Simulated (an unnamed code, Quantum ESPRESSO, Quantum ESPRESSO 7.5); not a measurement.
**Sc2CS2 MXene, 1 layer: simulated STM images**

Wanted: constant-height and constant-current maps of Sc2CS2 MXene, 1 layer.

Method: plane-wave DFT, PBE, GBRV ultrasoft pseudopotentials (geometry and cross-check by the unnamed code with PAW datasets; geometry under PBE), in Quantum ESPRESSO 7.5.

## 1. Set-up

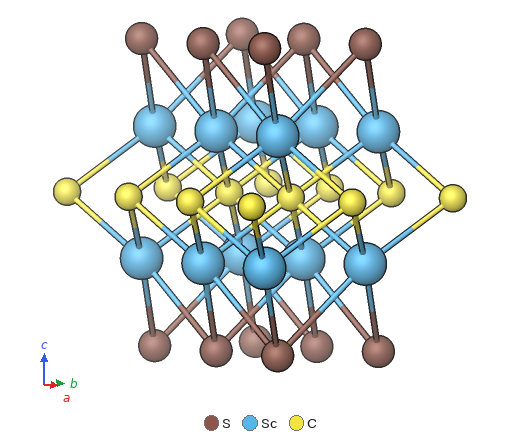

The cell as given, from the side, with the c axis up (sulfur brown, scandium blue, carbon yellow). 3×2×1 cells are drawn. Some periodic images of atoms are drawn too.

The cell holds 5 atoms: 2 S, 2 Sc and 1 C. Cell: a = 3.226 Å, b = 3.226 Å, c = 22.116 Å, α = 90.0°, β = 90.0°, γ = 120.0°. It derives from Sc2CS2. Vacuum lies along c.

## 2. Geometry from the unnamed code

A relaxation in the unnamed code fixes the structure of this slab for the runs on it.

Contents of input.yaml:

```yaml
crystal:
  lattice:
    - [3.22608, 0.0, 0.0]
    - [-1.61304, 2.7938672346, 0.0]
    - [0.0, 0.0, 22.1163980758]
  atoms:
    - { symbol: S, position: [0.3333333333, 0.6666666667, 0.3617225541] }
    - { symbol: Sc, position: [0.6666666667, 0.3333333333, 0.4424442799] }
    - { symbol: C, position: [0.0, 0.0, 0.5] }
    - { symbol: Sc, position: [0.3333333333, 0.6666666667, 0.5575557201] }
    - { symbol: S, position: [0.6666666667, 0.3333333333, 0.6382774459] }
kpoints:
  mp_grid: { grid: [12, 12, 1] }
hamiltonian:
  xc: pbe
scf:
  occupations: { method: fermi_dirac, width: 0.05 }
  convergence: { dr2_threshold: 1.0e-08 }
relax:
  f_tol: 0.02
output:
  write_potential: true
  write_density: true
  volumetric_format: npy
```

On the command line:

```
$ dft run input.yaml --threads 2 --pin off --max-ram 4096MiB --backend cpu --events-out ev --progress --plain --runs-dir out
```

Numbers of over 12 decimals in the logs are rounded to 6 here.

The program printed:

```text
Engine: dft, aarch64-unknown-linux-gnu
Pseudopotentials: kind: paw
Pseudopotential: S, paw, valence charge 6, recommended cutoff 420 eV (normal), S.paw
Pseudopotential: Sc, paw, valence charge 11, recommended cutoff 420 eV (normal), Sc.paw
Pseudopotential: C, paw, valence charge 4, recommended cutoff 420 eV (normal), C.paw
Functional definition: PBE
  parameter kappa = 0.804
  parameter beta = 0.066725
  exchange = pbe_x(kappa = kappa, mu = beta*pi^2/3)
  correlation = pbe_c(beta = beta)
Crystal: 5 atoms, lattice volume = 199.340 Å³
Basis set: ecut = 420 eV, 3997 PW (Γ), exchange–correlation on 48×48×300 points (8 copies of the dense FFT grid, shifted against one another)
Bands: 24, of which v1, the nominal top of the filled ones, is band 19 counted from 1 (18 counted from 0)
Symmetry: 12 space group operations
Space group: P-3m1 (ITA 164), of the structure as read, at distance tolerance 5.8e-5 Å
k-points: 19 of 144
Non-local potential: S, projectors of the file, l = 0: 2, l = 1: 2, l = 2: 2
Non-local potential: Sc, projectors of the file, l = 0: 3, l = 1: 2, l = 2: 3, l = 3: 1
Non-local potential: C, projectors of the file, l = 0: 2, l = 1: 2, l = 2: 1
PAW form: soft (Blöchl's): semilocal exchange-correlation on the pseudo side does not see the compensation charge
PAW one-centre angular grid: S, 110 points (default); XC on 64 Gauss nodes
PAW one-centre angular grid: Sc, 590 points (default); XC on 64 Gauss nodes
PAW one-centre angular grid: C, 110 points (default); XC on 64 Gauss nodes
Initial density: superposition of atomic densities (neutral atoms: chi_scale 0, normalization atom), corrected by the library's trained network
Initial wavefunctions: pseudopotential atomic-orbital guess
Functional: x = pbe(κ = 0.804, μ = 0.219515), c = pbe(β = 0.066725)
SCF iter   1: F=—  HF=-6330.103343 eV  |F-HF|=—  |Δ(HF+E_count)|=         —  Δρ=3.14e-3  dr2=1.62e-1  ethr=1.77e-3  ⟨swp⟩=7.3  Hψ=2394  notcnv=0
preconditioner: auto → LDOS  [metal: Δε(μ)=0.033 eV  Ē_g=7.135 eV  σ=0.050 eV  W_gap=0.16  n_scr=14 (ndim 8)  ℏωp=12.3 eV  f_vac=0.567  D(μ)=3.15/eV (n_scr^D=10)  β→1.0]
SCF iter   2: F=—  HF=-6330.094636 eV  |F-HF|=—  |Δ(HF+E_count)|=   8.71e-3  Δρ=1.16e-3  dr2=1.33e-2  ethr=4.27e-4  ⟨swp⟩=2.3  Hψ=699  notcnv=0  defer=2
SCF iter   3: F=—  HF=-6330.094194 eV  |F-HF|=—  |Δ(HF+E_count)|=   4.41e-4  Δρ=2.71e-4  dr2=6.06e-4  ethr=3.51e-5  ⟨swp⟩=2.0  Hψ=572  notcnv=0  defer=2
SCF iter   4: F=—  HF=-6330.094207 eV  |F-HF|=—  |Δ(HF+E_count)|=   1.25e-5  Δρ=5.82e-5  dr2=9.06e-6  ethr=1.59e-6  ⟨swp⟩=2.0  Hψ=636  notcnv=0  defer=2
SCF iter   5: F=—  HF=-6330.094140 eV  |F-HF|=—  |Δ(HF+E_count)|=   6.70e-5  Δρ=2.38e-5  dr2=2.27e-6  ethr=2.38e-8  ⟨swp⟩=3.0  Hψ=947  notcnv=0  defer=2
SCF iter   6: F=—  HF=-6330.094140 eV  |F-HF|=—  |Δ(HF+E_count)|=   1.03e-7  Δρ=6.20e-6  dr2=8.30e-8  ethr=5.97e-9  ⟨swp⟩=2.0  Hψ=754  notcnv=0  defer=2
SCF iter   7: F=-6330.094140 eV  HF=-6330.094140 eV  |F-HF|=3.20e-8  |Δ(HF+E_count)|=   1.68e-7  Δρ=1.54e-6  dr2=3.30e-9  ethr=2.63e-11  ⟨swp⟩=9.9  Hψ=3279  notcnv=0
SCF 1 converged in 7 iterations: F = -6330.094140 eV  dr2 = 3.30e-9
  greatest PAW one-centre occupation: 0.998 electrons in one spin orbital (limit 2), on the Sc atom at site 3 (counted from 0), in its partial waves of l = 0
relax step   1: F+E_penalty+E_count = -6330.09414004 eV  Δ(F+E_penalty+E_count) = +0.000e0 eV  max|allowed force component| = 7.252e-1 eV/Å  Δτ_max = 0.0000 Å  (7 SCF iters, accepted)
Initial density: handed on by an earlier stage of this run
Initial wavefunctions: those handed on with the density
SCF iter   1: F=—  HF=-6330.456661 eV  |F-HF|=—  |Δ(HF+E_count)|=         —  Δρ=2.47e-2  dr2=7.02e0  ethr=3.10e-3  ⟨swp⟩=4.5  Hψ=1382  notcnv=0  defer=2
preconditioner: auto → LDOS  [insulator: Δε(μ)=0.132 eV  Ē_g=7.111 eV  σ=0.050 eV  W_gap=0.56  n_scr=14 (ndim 8)  ℏωp=12.3 eV  f_vac=0.553  D(μ)=2.47/eV (n_scr^D=10)  ε∞_Penn≈4.0  β→1.0]
SCF iter   2: F=—  HF=-6330.227377 eV  |F-HF|=—  |Δ(HF+E_count)|=   2.29e-1  Δρ=1.03e-2  dr2=1.74e0  ethr=3.10e-3  ⟨swp⟩=2.8  Hψ=817  notcnv=0  defer=1
SCF iter   3: F=—  HF=-6330.127664 eV  |F-HF|=—  |Δ(HF+E_count)|=   9.97e-2  Δρ=1.89e-3  dr2=1.45e-2  ethr=3.10e-3  ⟨swp⟩=2.0  Hψ=645  notcnv=0  defer=1
SCF iter   4: F=—  HF=-6330.124934 eV  |F-HF|=—  |Δ(HF+E_count)|=   2.73e-3  Δρ=4.13e-4  dr2=2.27e-3  ethr=3.82e-5  ⟨swp⟩=2.5  Hψ=819  notcnv=0  defer=1
SCF iter   5: F=—  HF=-6330.124944 eV  |F-HF|=—  |Δ(HF+E_count)|=   9.27e-6  Δρ=2.68e-4  dr2=7.31e-4  ethr=5.98e-6  ⟨swp⟩=2.2  Hψ=615  notcnv=0  defer=1
SCF iter   6: F=—  HF=-6330.124916 eV  |F-HF|=—  |Δ(HF+E_count)|=   2.79e-5  Δρ=1.13e-4  dr2=1.51e-4  ethr=1.92e-6  ⟨swp⟩=1.3  Hψ=473  notcnv=0  defer=1
SCF iter   7: F=—  HF=-6330.124909 eV  |F-HF|=—  |Δ(HF+E_count)|=   6.94e-6  Δρ=1.77e-5  dr2=3.17e-6  ethr=3.96e-7  ⟨swp⟩=1.4  Hψ=492  notcnv=0  defer=1
SCF iter   8: F=—  HF=-6330.124859 eV  |F-HF|=—  |Δ(HF+E_count)|=   5.02e-5  Δρ=2.02e-6  dr2=3.71e-8  ethr=8.34e-9  ⟨swp⟩=2.0  Hψ=642  notcnv=0  defer=1
SCF iter   9: F=-6330.124859 eV  HF=-6330.124859 eV  |F-HF|=6.94e-9  |Δ(HF+E_count)|=   2.18e-8  Δρ=9.26e-7  dr2=9.14e-9  ethr=2.63e-11  ⟨swp⟩=9.8  Hψ=3085  notcnv=0
SCF 2 converged in 9 iterations: F = -6330.124859 eV  dr2 = 9.14e-9
relax step   2: F+E_penalty+E_count = -6330.12485865 eV  Δ(F+E_penalty+E_count) = -3.072e-2 eV  max|allowed force component| = 3.305e-1 eV/Å  Δτ_max = 0.1542 Å  (9 SCF iters, accepted)
iter 1 solved again at ethr=1.79e-3 eV; its pass at ethr=3.10e-3 eV (dr2=6.79e-1 eV) is discarded
SCF iter   1: F=—  HF=-6330.209904 eV  |F-HF|=—  |Δ(HF+E_count)|=         —  Δρ=8.38e-3  dr2=6.82e-1  ethr=1.79e-3  ⟨swp⟩=1.1  Hψ=1764  notcnv=0  defer=2
preconditioner: auto → LDOS  [metal: Δε(μ)=0.112 eV  Ē_g=7.021 eV  σ=0.050 eV  W_gap=0.48  n_scr=14 (ndim 8)  ℏωp=12.3 eV  f_vac=0.562  D(μ)=3.14/eV (n_scr^D=10)  β→1.0]
SCF iter   2: F=—  HF=-6330.176999 eV  |F-HF|=—  |Δ(HF+E_count)|=   3.29e-2  Δρ=5.11e-3  dr2=2.46e-1  ethr=1.79e-3  ⟨swp⟩=2.0  Hψ=566  notcnv=0  defer=2
SCF iter   3: F=—  HF=-6330.164404 eV  |F-HF|=—  |Δ(HF+E_count)|=   1.26e-2  Δρ=1.08e-3  dr2=1.12e-2  ethr=6.48e-4  ⟨swp⟩=2.0  Hψ=747  notcnv=0  defer=2
SCF iter   4: F=—  HF=-6330.163165 eV  |F-HF|=—  |Δ(HF+E_count)|=   1.24e-3  Δρ=2.61e-4  dr2=3.77e-4  ethr=2.94e-5  ⟨swp⟩=2.1  Hψ=619  notcnv=0  defer=2
SCF iter   5: F=—  HF=-6330.163111 eV  |F-HF|=—  |Δ(HF+E_count)|=   5.41e-5  Δρ=8.79e-5  dr2=3.55e-5  ethr=9.91e-7  ⟨swp⟩=2.5  Hψ=848  notcnv=0  defer=2
SCF iter   6: F=—  HF=-6330.163093 eV  |F-HF|=—  |Δ(HF+E_count)|=   1.76e-5  Δρ=2.73e-5  dr2=1.06e-6  ethr=9.33e-8  ⟨swp⟩=2.2  Hψ=600  notcnv=0  defer=2
SCF iter   7: F=—  HF=-6330.163028 eV  |F-HF|=—  |Δ(HF+E_count)|=   6.53e-5  Δρ=6.14e-6  dr2=1.20e-7  ethr=2.79e-9  ⟨swp⟩=2.0  Hψ=768  notcnv=0  defer=2
SCF iter   8: F=-6330.163028 eV  HF=-6330.163028 eV  |F-HF|=4.96e-9  |Δ(HF+E_count)|=   1.63e-7  Δρ=1.65e-6  dr2=8.56e-9  ethr=2.63e-11  ⟨swp⟩=8.1  Hψ=3400  notcnv=0
SCF 3 converged in 8 iterations: F = -6330.163028 eV  dr2 = 8.56e-9
relax step   3: F+E_penalty+E_count = -6330.16302829 eV  Δ(F+E_penalty+E_count) = -3.817e-2 eV  max|allowed force component| = 5.890e-2 eV/Å  Δτ_max = 0.0727 Å  (8 SCF iters, accepted)
[...]
relax step   4: F+E_penalty+E_count = -6330.16325705 eV  Δ(F+E_penalty+E_count) = -2.288e-4 eV  max|allowed force component| = 3.650e-2 eV/Å  Δτ_max = 0.0019 Å  (6 SCF iters, accepted)
SCF iter   1: F=—  HF=-6330.164010 eV  |F-HF|=—  |Δ(HF+E_count)|=         —  Δρ=9.15e-4  dr2=7.67e-3  ethr=3.90e-4  ⟨swp⟩=1.0  Hψ=760  notcnv=0  defer=2
preconditioner: auto → LDOS  [metal: Δε(μ)=0.014 eV  Ē_g=7.057 eV  σ=0.050 eV  W_gap=0.07  n_scr=14 (ndim 8)  ℏωp=12.3 eV  f_vac=0.562  D(μ)=3.34/eV (n_scr^D=12)  β→1.0]
SCF iter   2: F=—  HF=-6330.163555 eV  |F-HF|=—  |Δ(HF+E_count)|=   4.56e-4  Δρ=2.52e-4  dr2=2.97e-4  ethr=2.02e-5  ⟨swp⟩=1.2  Hψ=613  notcnv=0  defer=2
SCF iter   3: F=—  HF=-6330.163552 eV  |F-HF|=—  |Δ(HF+E_count)|=   3.04e-6  Δρ=1.40e-4  dr2=8.81e-5  ethr=7.81e-7  ⟨swp⟩=2.1  Hψ=785  notcnv=0  defer=2
SCF iter   4: F=—  HF=-6330.163522 eV  |F-HF|=—  |Δ(HF+E_count)|=   2.92e-5  Δρ=2.69e-5  dr2=2.60e-6  ethr=2.32e-7  ⟨swp⟩=2.3  Hψ=687  notcnv=0  defer=2
SCF iter   5: F=—  HF=-6330.163452 eV  |F-HF|=—  |Δ(HF+E_count)|=   7.07e-5  Δρ=4.91e-6  dr2=8.47e-8  ethr=6.85e-9  ⟨swp⟩=2.2  Hψ=715  notcnv=0  defer=2
SCF iter   6: F=-6330.163452 eV  HF=-6330.163452 eV  |F-HF|=9.23e-9  |Δ(HF+E_count)|=   3.10e-8  Δρ=1.38e-6  dr2=5.46e-9  ethr=2.63e-11  ⟨swp⟩=10.0  Hψ=3283  notcnv=0
SCF 5 converged in 6 iterations: F = -6330.163452 eV  dr2 = 5.46e-9
relax step   5: F+E_penalty+E_count = -6330.16345163 eV  Δ(F+E_penalty+E_count) = -1.946e-4 eV  max|allowed force component| = 6.044e-4 eV/Å  Δτ_max = 0.0039 Å  (6 SCF iters, accepted)
NSCF: frozen V_eff on 19 k-points
the band table was solved once a step of the walk had ended and its energy, with any forces and stress, was formed, with the checks that follow a solve (2519 applications of the Hamiltonian). They found nothing against the state; the energy, forces and stress were not computed again (output.eigenvalues in the input reference)
SCF converged after 6 iterations
Free energy (F): -6330.163452 eV
Harris-Foulkes:  -6330.163452 eV  (|F-HF|=9.23e-9)
Internal energy: -6330.136883 eV  (E = F + TS)
E sigma→0 (E₀):  -6330.150167 eV
Entropy (-TS):   -0.026569 eV (-5.314 meV/atom)
Fermi energy:    -0.570286 eV
--- Per-component energies (eV) ---
  E_band       = -616.347639
  E_kinetic    = 826.577278
  E_local      = -25956.549884  (includes V_loc(G=0)·N_el)
  E_nonlocal   = 246.701861
  E_hartree    = 12504.405950
  E_xc         = -452.996486
  E_vxc        = -495.493397  (∫ρ·V_xc dr)
  E_paw        = -3209.212983  (= ΣΔE_a)
  E_vpaw       = -246.397201  (= ΣTr[D̂ρ^β])
  E_aug_tail   = 0.000032  (compensation charges beyond the density's cutoff)
  E_ewald      = 9710.937351
  E_smearing   = -0.026569  (= −TS)
  E_closure    = -0.000000  (closes the sum)
  Σ components = -6330.163452   (vs F -6330.163452, Δ=0.00e0)
--- Forces (eV/Å), atoms counted from 1 ---
  atom   1  S      0.00000000     0.00000000    -0.00022591
  atom   2  Sc     0.00000000    -0.00000000    -0.00060439
  atom   3  C      0.00000000    -0.00000000     0.00000000
  atom   4  Sc     0.00000000     0.00000000     0.00060439
  atom   5  S     -0.00000000    -0.00000000     0.00022591
  max |Σ_I F_I| component: 4.63e-18 eV/Å
--- Band table (eV; the first three rows and the last of 19) ---
  k-point 0: bands = [... 15 lower, -0.9250, 0.1994, 0.1994, 1.1242, 1.1242, 1.9044, 2.7262, 2.7262, ... 1 higher]
  k-point 1: bands = [... 15 lower, -0.9048, -0.1183, 0.1324, 0.5037, 0.9007, 2.0119, 2.6469, 2.8782, ... 1 higher]
  k-point 2: bands = [... 15 lower, -0.8769, -0.7725, -0.5762, -0.0617, 0.4920, 1.8435, 2.6652, 3.1956, ... 1 higher]
  k-point 18: bands = [... 15 lower, -2.1557, -2.1557, -1.8923, -1.8923, -1.3842, 2.9873, 3.6933, 3.6933, ... 1 higher]
--- Relaxed structure (5 steps of the walk, 5 accepted, 0 SCFs on fresh bases) ---
  F+E_penalty+E_count = -6330.16345163 eV   max|allowed force component| = 6.044e-4 eV/Å
  atoms:
    - { symbol: S, position: [0.333333, 0.666667, 0.358245] }
    - { symbol: Sc, position: [0.666667, 0.333333, 0.439275] }
    - { symbol: C, position: [0, 0, 0.5] }
    - { symbol: Sc, position: [0.333333, 0.666667, 0.560725] }
    - { symbol: S, position: [0.666667, 0.333333, 0.641755] }
```

Wall time 27 s (2 threads of Arm Neoverse N1, shared host); peak memory 0.49 GiB.

Step by step:

```
step  energy less that of the first step (eV)  largest force component (eV/Å)
   1                                   0.0000                          0.7252
   2                                  -0.0307                          0.3305
   3                                  -0.0689                          0.0589
   4                                  -0.0691                          0.0365
   5                                  -0.0693                          0.0006
```

Forces are held to the 12 operations that the run works with; a distortion that breaks them can't arise in this run.

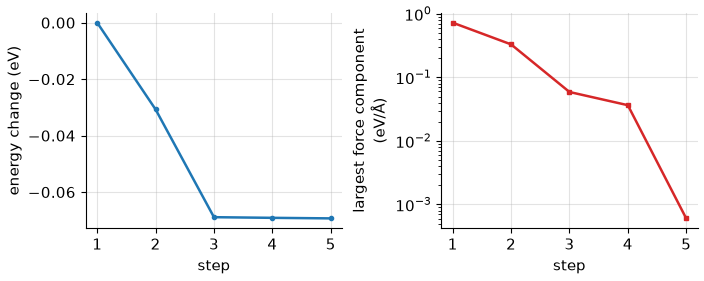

Energy and largest force along the relaxation.

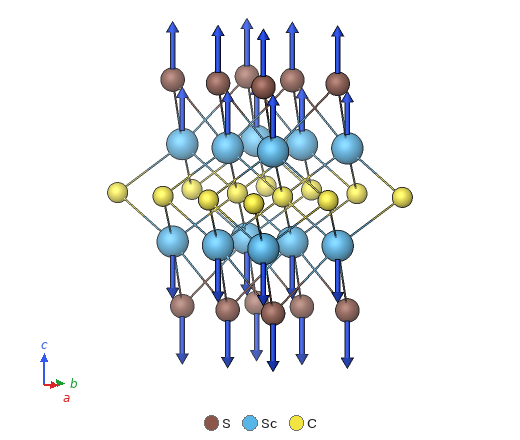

Displacements in the relaxation, exaggerated; the longest in the cell stands for 0.08 Å. 3×2×1 cells are drawn. Some periodic images of atoms are drawn too.

The atoms that moved most (Å):

```
atom     dx     dy      dz  length
  S5  0.000  0.000   0.077   0.077
  S1  0.000  0.000  -0.077   0.077
 Sc4  0.000  0.000   0.070   0.070
 Sc2  0.000  0.000  -0.070   0.070
```

The relaxed structure:

```xyz
5
Lattice="3.2261 0.0000 0.0000 -1.6130 2.7939 0.0000 0.0000 0.0000 22.1164" Properties=species:S:1:pos:R:3
S     0.0000    1.8626    7.9231
Sc    1.6130    0.9313    9.7152
C     0.0000    0.0000   11.0582
Sc    0.0000    1.8626   12.4012
S     1.6130    0.9313   14.1933
```

The relaxation lowers the energy by 14 meV an atom.

Numbers from this step:

* free energy: -6330.1635 eV
* energy at zero smearing: -6330.1502 eV
* smearing term TS: 0.02657 eV
* Fermi energy: -0.5703 eV
* symmetry operations: 12

[end of part 1 of 4]

[Logs are printed without paths, hosts, clocks, repeated set-up lines and the standing remarks that a program may print on its own settings, such as how far it seeks lower states.]

[Hosts, paths, dates, database ids (printed as entryN), source tags and the programs' standing remarks are cut or masked in the printed files.]

[Maps of the electrostatic potential energy from the unnamed code leave out the sawtooth potential of an applied field or a dipole correction, so their vacuum need not be flat; planar profiles and work functions include it.]
